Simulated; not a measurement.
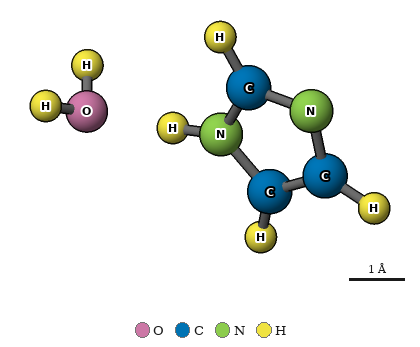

The input geometry (ball-and-stick view, seen at a tilt).

Geometry relaxation, with input and output: C₃H₆N₂O

C₃H₆N₂O, computed with RKS PBE0-D4/def2-TZVPP.

## Input
```yaml
crystal:
  periodic: [false, false, false]
  atoms:
    - { symbol: O, position_ang: [2.78099053, -1.50477881, 0.45326158] }
    - { symbol: C, position_ang: [-1.50855226, 0.73110625, -0.94280424] }
    - { symbol: C, position_ang: [-0.34542221, 0.04136447, -1.25929395] }
    - { symbol: "N", position_ang: [0.29117835, -0.16966128, -0.05513998] }
    - { symbol: C, position_ang: [-0.49866273, 0.38748493, 0.9146626] }
    - { symbol: "N", position_ang: [-1.59432745, 0.94067386, 0.41412289] }
    - { symbol: H, position_ang: [3.40517211, -0.91962911, 0.92277824] }
    - { symbol: H, position_ang: [2.66298634, -2.25485696, 1.06667513] }
    - { symbol: H, position_ang: [-2.28700076, 1.08495322, -1.63140504] }
    - { symbol: H, position_ang: [0.07517186, -0.30833543, -2.20799072] }
    - { symbol: H, position_ang: [1.19411989, -0.65806635, 0.08953082] }
    - { symbol: H, position_ang: [-0.22352367, 0.36029522, 1.97805265] }
basis:
  gaussian: { orbitals: def2-TZVPP }
hamiltonian:
  xc: pbe0
  dispersion: d4
relax:
  f_tol: 0.002
  max_steps: 150
```

Hardware: 4 threads of Intel Xeon @ 2.50GHz (Skylake/Cascade Lake), 189 GiB of memory available, shared host.

Launched with:
```bash
dft run input.yaml --threads 4 --pin off --max-ram 10240MiB --backend cpu --events-out ev --progress --plain --runs-dir out
```

## The program's output
```
The last accepted step is kept in [file] (removed where the run ends without a failure and the disk answers)
Engine: dft, x86_64-unknown-linux-gnu
Functional definition: PBE0
  parameter a = 0.25
  parameter kappa = 0.804
  parameter beta = 0.06672455060314922
  exchange = (1 - a)*pbe_x(kappa = kappa, mu = beta*pi^2/3) + a*exact_x
  correlation = pbe_c(beta = beta)
1355 factors; their error is unknown
mean field evaluation 1: about -8219.4787 eV, gradient 7.2e1 eV
mean field evaluation 2: about -8211.2935 eV, gradient 9.7e1 eV
mean field evaluation 4: about -8229.4891 eV, gradient 7.4e0 eV
mean field evaluation 8: about -8229.6160 eV, gradient 5.4e-1 eV
mean field evaluation 16: about -8229.6164 eV, gradient 1.9e-4 eV
mean field -8229.61638949 eV, -302.4328240793 hartree, gradient 2.4e-5 eV, S^2 0.000000; 0 other end points of the search recorded, 0 dependent functions left out
the calculation of the forces begins
reference -8229.61642008 eV, -302.4328252036 hartree; 23, 23 occupied and 247, 247 virtual orbitals, 1355 factors
relax step   1: F+E_penalty+E_count = -8229.79727424 eV  Δ(F+E_penalty+E_count) = +0.000e0 eV  max|allowed force component| = 1.084e0 eV/Å  Δτ_max = 0.0000 Å  (31 SCF iters, accepted)
these checks for a lower state are left out or cut short: starts, cluster_reference, orbital_swaps, neighbouring_geometries, increment
1355 factors; their error is unknown
mean field -8229.68969311 eV, -302.4355179377 hartree, gradient 2.1e-5 eV, S^2 0.000000; 0 other end points of the search recorded, 0 dependent functions left out
[... from here on the field's lines of each further geometry are left out, up to the last ...]
relax step   2: F+E_penalty+E_count = -8229.87016313 eV  Δ(F+E_penalty+E_count) = -7.289e-2 eV  max|allowed force component| = 7.185e-1 eV/Å  Δτ_max = 0.0845 Å  (33 SCF iters, accepted)
relax step   3: F+E_penalty+E_count = -8229.88355009 eV  Δ(F+E_penalty+E_count) = -1.339e-2 eV  max|allowed force component| = 3.909e-1 eV/Å  Δτ_max = 0.0325 Å  (33 SCF iters, accepted)
relax step   4: F+E_penalty+E_count = -8229.88717113 eV  Δ(F+E_penalty+E_count) = -3.621e-3 eV  max|allowed force component| = 1.041e-1 eV/Å  Δτ_max = 0.0579 Å  (32 SCF iters, accepted)
relax step   5: F+E_penalty+E_count = -8229.88841885 eV  Δ(F+E_penalty+E_count) = -1.248e-3 eV  max|allowed force component| = 1.138e-1 eV/Å  Δτ_max = 0.0523 Å  (32 SCF iters, accepted)
relax step   6: F+E_penalty+E_count = -8229.88652008 eV  Δ(F+E_penalty+E_count) = +1.899e-3 eV  max|allowed force component| = 2.796e-1 eV/Å  Δτ_max = 0.0878 Å  (32 SCF iters, rejected (line search))
relax step   7: F+E_penalty+E_count = -8229.86513515 eV  Δ(F+E_penalty+E_count) = +2.328e-2 eV  max|allowed force component| = 5.332e-1 eV/Å  Δτ_max = 0.0439 Å  (33 SCF iters, rejected (line search))
relax step   8: F+E_penalty+E_count = -8229.88896320 eV  Δ(F+E_penalty+E_count) = -5.443e-4 eV  max|allowed force component| = 1.127e-2 eV/Å  Δτ_max = 0.0183 Å  (32 SCF iters, accepted)
relax step   9: F+E_penalty+E_count = -8229.88898240 eV  Δ(F+E_penalty+E_count) = -1.920e-5 eV  max|allowed force component| = 3.833e-3 eV/Å  Δτ_max = 0.0056 Å  (33 SCF iters, accepted)
relax step  10: F+E_penalty+E_count = -8229.88899191 eV  Δ(F+E_penalty+E_count) = -9.508e-6 eV  max|allowed force component| = 3.397e-3 eV/Å  Δτ_max = 0.0076 Å  (33 SCF iters, accepted)
relax step  11: F+E_penalty+E_count = -8229.88899482 eV  Δ(F+E_penalty+E_count) = -2.912e-6 eV  max|allowed force component| = 2.571e-3 eV/Å  Δτ_max = 0.0052 Å  (33 SCF iters, accepted)
the calculation of the forces begins
reference -8229.70961081 eV, -302.4362498996 hartree; 23, 23 occupied and 247, 247 virtual orbitals, 1355 factors
relax step  12: F+E_penalty+E_count = -8229.88899548 eV  Δ(F+E_penalty+E_count) = -6.573e-7 eV  max|allowed force component| = 7.393e-4 eV/Å  Δτ_max = 0.0020 Å  (33 SCF iters, accepted)
```

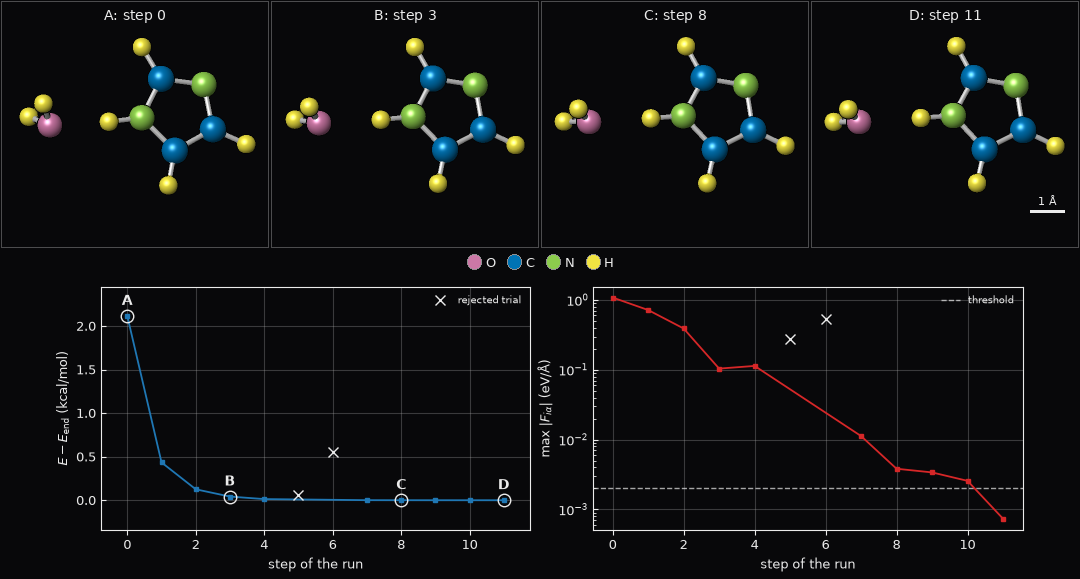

Frames of the relaxation (ball-and-stick view, seen at a tilt) above the curves, on which the letters mark them (the first geometry is step 0 here and step 1 in the log).

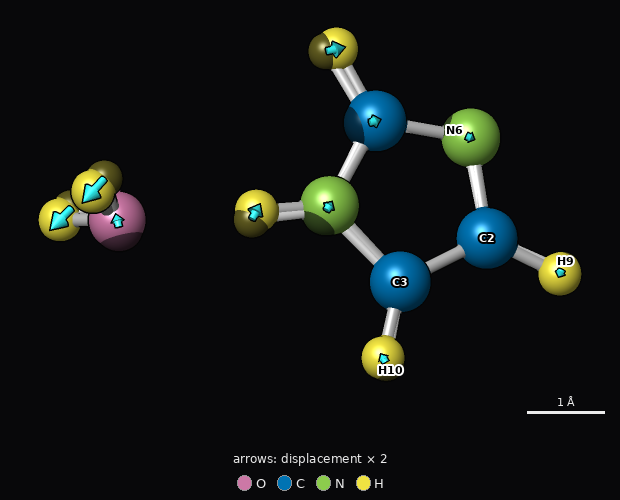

Start (faint) and end (solid) with the displacements as teal arrows, magnified 2 times (ball-and-stick view, seen at a tilt). The two geometries are laid on each other by the best rigid fit. The energy falls by 2.12 kcal/mol in 11 geometry steps. Largest force component: 1.1 eV/Å at the start, 0.00074 eV/Å at the end. The line search rejected the trial steps at points 5, 6 (counted from 0) and went back. The atom that moves furthest after the best rigid fit is H7 (0.24 Å). Largest moves by element: H 0.24 Å, O 0.10 Å, C 0.09 Å, N 0.09 Å. Distances before and after: N4–H11 1.037 → 1.013 Å, C2–C3 1.389 → 1.367 Å, C2–H9 1.098 → 1.079 Å, O1–H7 0.976 → 0.958 Å. Among the angles that change: H7–O1–H8 103.6° → 105.8°. (Atoms are counted from 1 in the order of the input.)

```
1355 factors; their error is unknown
mean field -8229.70958045 eV, -302.4362487840 hartree, gradient 1.9e-5 eV, S^2 0.000000; 1 other end points of the search recorded, 0 dependent functions left out
the calculation of the forces begins
reference -8229.70961081 eV, -302.4362498996 hartree; 23, 23 occupied and 247, 247 virtual orbitals, 1355 factors
Total energy: -8229.88902583 eV, -302.4428432803 hartree
Atom 0 at     2.776667    -1.492630     0.554294 Å, force     0.000739    -0.000066     0.000453 eV/Å
Atom 1 at    -1.509583     0.728931    -0.971129 Å, force    -0.000046    -0.000195     0.000574 eV/Å
Atom 2 at    -0.350444     0.049416    -1.223062 Å, force    -0.000005     0.000415    -0.000218 eV/Å
Atom 3 at     0.235149    -0.133851    -0.002164 Å, force    -0.000502    -0.000009     0.000682 eV/Å
Atom 4 at    -0.580216     0.432084     0.916775 Å, force     0.000169     0.000102    -0.000479 eV/Å
Atom 5 at    -1.644211     0.963359     0.368919 Å, force     0.000014    -0.000038    -0.000556 eV/Å
Atom 6 at     3.580325    -1.033493     0.801630 Å, force    -0.000598    -0.000007    -0.000311 eV/Å
Atom 7 at     2.837056    -2.359236     0.958256 Å, force    -0.000352     0.000223    -0.000237 eV/Å
Atom 8 at    -2.251494     1.060573    -1.680258 Å, force    -0.000030    -0.000006     0.000002 eV/Å
Atom 9 at     0.097059    -0.309479    -2.134205 Å, force     0.000121    -0.000033     0.000053 eV/Å
Atom 10 at     1.113051    -0.604026     0.181842 Å, force     0.000437    -0.000389    -0.000162 eV/Å
Atom 11 at    -0.351228     0.428901     1.971552 Å, force     0.000053     0.000002     0.000199 eV/Å
Dipole moment:     1.162923    -0.632740     0.161735 e Å
```

## Trajectory as extended XYZ (Å, eV, eV/Å), 12 frames, from step=1 to step=12
```
12
Properties=species:S:1:pos:R:3:forces:R:3 step=1 energy=-8229.79727
O     2.7810   -1.5048    0.4533    0.4963  -0.1665   1.0841
C    -1.5086    0.7311   -0.9428    0.3921  -0.2494  -0.1720
C    -0.3454    0.0414   -1.2593   -0.3290   0.2260   0.2572
N     0.2912   -0.1697   -0.0551   -0.1764   0.0990   0.0962
C    -0.4987    0.3875    0.9147   -0.0658   0.0085  -0.2661
N    -1.5943    0.9407    0.4141    0.8322  -0.4817  -0.1774
H     3.4052   -0.9196    0.9228   -0.4813  -0.4376  -0.4659
H     2.6630   -2.2549    1.0667    0.0698   0.5620  -0.5783
H    -2.2870    1.0850   -1.6314    0.4719  -0.2145   0.4318
H     0.0752   -0.3083   -2.2080   -0.2640   0.2170   0.5551
H     1.1941   -0.6581    0.0895   -0.7560   0.4077  -0.1154
H    -0.2235    0.3603    1.9781   -0.1897   0.0294  -0.6494
12
Properties=species:S:1:pos:R:3:forces:R:3 step=2 energy=-8229.87016
O     2.7738   -1.4965    0.5003    0.5145  -0.1858   0.7185
C    -1.5122    0.7313   -0.9480    0.1378  -0.0669  -0.0827
C    -0.3591    0.0513   -1.2553   -0.1167   0.0598   0.1354
N     0.2683   -0.1583   -0.0554    0.0130   0.0119   0.0336
C    -0.5166    0.3965    0.9037   -0.0148  -0.0111  -0.1084
N    -1.6010    0.9436    0.4017    0.2669  -0.1644  -0.0458
H     3.4746   -0.9664    0.9112   -0.3903  -0.1972  -0.3272
H     2.7356   -2.2889    1.0577   -0.0715   0.3549  -0.3762
H    -2.2788    1.0785   -1.6302    0.1163  -0.0494   0.1171
H     0.0592   -0.2937   -2.1907   -0.0765   0.0568   0.1374
H     1.1583   -0.6397    0.0932   -0.3285   0.1838  -0.0349
H    -0.2499    0.3729    1.9543   -0.0502   0.0078  -0.1668
12
Properties=species:S:1:pos:R:3:forces:R:3 step=3 energy=-8229.88355
O     2.7848   -1.4993    0.5207    0.2996  -0.1031   0.3909
C    -1.5125    0.7339   -0.9511   -0.0404  -0.0212  -0.0133
C    -0.3675    0.0529   -1.2525    0.0493   0.0188   0.0127
N     0.2585   -0.1509   -0.0556    0.0024  -0.0361  -0.0193
C    -0.5251    0.3992    0.8984    0.0082   0.0080   0.0135
N    -1.6042    0.9428    0.3959   -0.0306   0.0413   0.0142
H     3.5018   -0.9839    0.9079   -0.2020  -0.0589  -0.1861
H     2.7638   -2.3029    1.0523   -0.0752   0.1509  -0.1982
H    -2.2737    1.0800   -1.6302   -0.0411   0.0167  -0.0250
H     0.0483   -0.2921   -2.1823    0.0166  -0.0102  -0.0470
H     1.1405   -0.6259    0.0952    0.0021  -0.0063   0.0063
H    -0.2626    0.3766    1.9438    0.0112   0.0000   0.0512
12
Properties=species:S:1:pos:R:3:forces:R:3 step=4 energy=-8229.88717
O     2.7892   -1.5025    0.5203    0.0899  -0.0118   0.1026
C    -1.5107    0.7312   -0.9600   -0.0127  -0.0071   0.0173
C    -0.3593    0.0514   -1.2368    0.0415  -0.0018   0.0029
N     0.2478   -0.1430   -0.0289   -0.0149  -0.0115  -0.0143
C    -0.5521    0.4153    0.9087    0.0362  -0.0168  -0.0634
N    -1.6231    0.9531    0.3836   -0.0334   0.0245   0.0123
H     3.5339   -1.0047    0.8643   -0.0450   0.0121  -0.0571
H     2.7937   -2.3250    1.0135   -0.0393  -0.0031  -0.0429
H    -2.2611    1.0695   -1.6534   -0.0637   0.0287  -0.0472
H     0.0721   -0.3003   -2.1567    0.0174  -0.0142  -0.0526
H     1.1285   -0.6170    0.1312    0.0004   0.0016   0.0383
H    -0.3066    0.4025    1.9567    0.0235  -0.0007   0.1041
12
Properties=species:S:1:pos:R:3:forces:R:3 step=5 energy=-8229.88842
O     2.7821   -1.4972    0.5362    0.1138  -0.0570   0.1078
C    -1.5106    0.7300   -0.9677   -0.0031  -0.0123   0.0061
C    -0.3535    0.0500   -1.2274    0.0089   0.0011  -0.0011
N     0.2393   -0.1369   -0.0103   -0.0185   0.0078  -0.0438
C    -0.5707    0.4275    0.9148    0.0155  -0.0205   0.0041
N    -1.6377    0.9596    0.3741   -0.0024   0.0194  -0.0033
H     3.5641   -1.0228    0.8285   -0.0843  -0.0260  -0.0469
H     2.8233   -2.3490    0.9776   -0.0277   0.0822  -0.0611
H    -2.2561    1.0639   -1.6724    0.0043  -0.0019   0.0103
H     0.0893   -0.3072   -2.1417   -0.0049   0.0043   0.0050
H     1.1185   -0.6090    0.1620    0.0026   0.0030   0.0355
H    -0.3360    0.4217    1.9687   -0.0040  -0.0001  -0.0128
12
Properties=species:S:1:pos:R:3:forces:R:3 step=6 energy=-8229.88652 accepted=F
O     2.7851   -1.4984    0.5487    0.2796  -0.0679   0.1578
C    -1.5086    0.7262   -0.9801    0.0624   0.0117   0.0700
C    -0.3431    0.0483   -1.2064   -0.0168  -0.0170   0.0142
N     0.2237   -0.1254    0.0253   -0.0752   0.0494  -0.0336
C    -0.6086    0.4491    0.9277    0.0442  -0.0296  -0.1387
N    -1.6634    0.9751    0.3565    0.0263  -0.0516  -0.0183
H     3.6132   -1.0550    0.7632   -0.2500  -0.0994  -0.0752
H     2.8686   -2.3818    0.9205   -0.0480   0.1765  -0.0866
H    -2.2390    1.0495   -1.7036   -0.0193   0.0116  -0.0155
H     0.1207   -0.3178   -2.1069   -0.0095   0.0028   0.0092
H     1.1006   -0.5955    0.2130   -0.0057   0.0135   0.0643
H    -0.3973    0.4562    1.9845    0.0121   0.0001   0.0524
12
Properties=species:S:1:pos:R:3:forces:R:3 step=7 energy=-8229.86514 accepted=F
O     2.7857   -1.4966    0.5634   -0.2002   0.1300  -0.1451
C    -1.5182    0.7157   -0.9673    0.1430   0.4737  -0.1016
C    -0.3497    0.0573   -1.2346   -0.1861  -0.1862   0.0039
N     0.2322   -0.1381   -0.0169    0.2532  -0.1205   0.3699
C    -0.5773    0.4221    0.9067    0.0119   0.3669   0.0075
N    -1.6259    0.9926    0.3668   -0.1637  -0.5332   0.0182
H     3.5813   -1.0293    0.8121    0.1060  -0.0078   0.0633
H     2.8367   -2.3613    0.9651    0.0741  -0.1131   0.0882
H    -2.2663    1.0525   -1.6642   -0.0230   0.0184  -0.1003
H     0.0900   -0.2945   -2.1505    0.0143  -0.0463  -0.0316
H     1.1064   -0.6063    0.2041   -0.0789   0.0140  -0.2687
H    -0.3429    0.4163    1.9576    0.0496   0.0041   0.0965
12
Properties=species:S:1:pos:R:3:forces:R:3 step=8 energy=-8229.88896
O     2.7761   -1.4918    0.5527    0.0023  -0.0017   0.0009
C    -1.5104    0.7295   -0.9685   -0.0015   0.0007  -0.0006
C    -0.3529    0.0499   -1.2276   -0.0025   0.0017   0.0013
N     0.2383   -0.1364   -0.0100   -0.0067   0.0047   0.0113
C    -0.5724    0.4279    0.9142    0.0036  -0.0028  -0.0085
N    -1.6386    0.9610    0.3726    0.0008  -0.0003   0.0022
H     3.5706   -1.0268    0.8176    0.0021   0.0017  -0.0005
H     2.8281   -2.3533    0.9685   -0.0003  -0.0024   0.0000
H    -2.2555    1.0632   -1.6733   -0.0012   0.0005  -0.0019
H     0.0902   -0.3072   -2.1414    0.0007  -0.0009  -0.0051
H     1.1167   -0.6073    0.1698    0.0043  -0.0022   0.0000
H    -0.3380    0.4220    1.9678   -0.0017   0.0010   0.0008
12
Properties=species:S:1:pos:R:3:forces:R:3 step=9 energy=-8229.88898
O     2.7774   -1.4927    0.5541    0.0000   0.0000   0.0000
C    -1.5109    0.7296   -0.9692    0.0017  -0.0012  -0.0018
C    -0.3529    0.0502   -1.2268    0.0026  -0.0016  -0.0013
N     0.2373   -0.1356   -0.0084   -0.0029   0.0012  -0.0034
C    -0.5745    0.4290    0.9145    0.0000   0.0003   0.0022
N    -1.6403    0.9617    0.3716   -0.0007   0.0008   0.0038
H     3.5745   -1.0291    0.8143    0.0005  -0.0003  -0.0002
H     2.8317   -2.3556    0.9668    0.0005  -0.0002  -0.0001
H    -2.2554    1.0629   -1.6749    0.0005  -0.0003  -0.0003
H     0.0910   -0.3072   -2.1403   -0.0004   0.0005   0.0015
H     1.1157   -0.6064    0.1722   -0.0011   0.0006  -0.0001
H    -0.3415    0.4238    1.9684   -0.0006   0.0003  -0.0003
12
Properties=species:S:1:pos:R:3:forces:R:3 step=10 energy=-8229.88899
O     2.7776   -1.4929    0.5545    0.0026   0.0004   0.0018
C    -1.5104    0.7293   -0.9702    0.0003   0.0003   0.0001
C    -0.3519    0.0499   -1.2250    0.0001  -0.0001   0.0012
N     0.2360   -0.1346   -0.0053    0.0008  -0.0006  -0.0004
C    -0.5776    0.4307    0.9156    0.0001   0.0002  -0.0012
N    -1.6425    0.9627    0.3702    0.0001  -0.0007  -0.0009
H     3.5782   -1.0317    0.8082   -0.0034  -0.0024  -0.0012
H     2.8351   -2.3579    0.9624    0.0002   0.0023  -0.0011
H    -2.2536    1.0618   -1.6777   -0.0001   0.0000  -0.0004
H     0.0938   -0.3083   -2.1374   -0.0001   0.0002   0.0016
H     1.1141   -0.6051    0.1770   -0.0011   0.0005  -0.0003
H    -0.3467    0.4266    1.9700    0.0005  -0.0002   0.0008
12
Properties=species:S:1:pos:R:3:forces:R:3 step=11 energy=-8229.88899
O     2.7771   -1.4927    0.5547    0.0023   0.0002   0.0014
C    -1.5099    0.7291   -0.9709    0.0009   0.0003   0.0013
C    -0.3509    0.0496   -1.2237   -0.0004  -0.0003   0.0001
N     0.2353   -0.1340   -0.0031   -0.0004   0.0005   0.0006
C    -0.5795    0.4318    0.9164   -0.0004   0.0001  -0.0017
N    -1.6438    0.9632    0.3693    0.0003  -0.0007  -0.0008
H     3.5800   -1.0332    0.8036   -0.0026  -0.0012  -0.0009
H     2.8368   -2.3591    0.9593   -0.0003   0.0013  -0.0007
H    -2.2522    1.0609   -1.6795   -0.0001   0.0001  -0.0002
H     0.0960   -0.3090   -2.1352    0.0002  -0.0001   0.0003
H     1.1133   -0.6043    0.1804    0.0002  -0.0001  -0.0002
H    -0.3500    0.4283    1.9711    0.0003  -0.0001   0.0009
12
Properties=species:S:1:pos:R:3:forces:R:3 step=12 energy=-8229.88899
O     2.7767   -1.4926    0.5543    0.0007  -0.0001   0.0005
C    -1.5096    0.7289   -0.9711    0.0000  -0.0002   0.0006
C    -0.3504    0.0494   -1.2231    0.0000   0.0004  -0.0002
N     0.2351   -0.1339   -0.0022   -0.0005   0.0000   0.0007
C    -0.5802    0.4321    0.9168    0.0002   0.0001  -0.0005
N    -1.6442    0.9634    0.3689    0.0000   0.0000  -0.0006
H     3.5803   -1.0335    0.8016   -0.0006   0.0000  -0.0003
H     2.8371   -2.3592    0.9583   -0.0004   0.0002  -0.0002
H    -2.2515    1.0606   -1.6803    0.0000   0.0000   0.0000
H     0.0971   -0.3095   -2.1342    0.0001   0.0000   0.0001
H     1.1131   -0.6040    0.1818    0.0004  -0.0004  -0.0002
H    -0.3512    0.4289    1.9716    0.0001   0.0000   0.0002
```

## Results in brief

```csv
quantity,value
outcome,converged
total energy,−8229.8890 eV
mean-field energy,−8229.7096 eV
SCF solution under orbital rotations,stable
largest force (length of the vector) at the end,0.001 eV/Å
wall time,2.2 min (CPU time 7.2 min)
peak memory,0.75 GiB
```
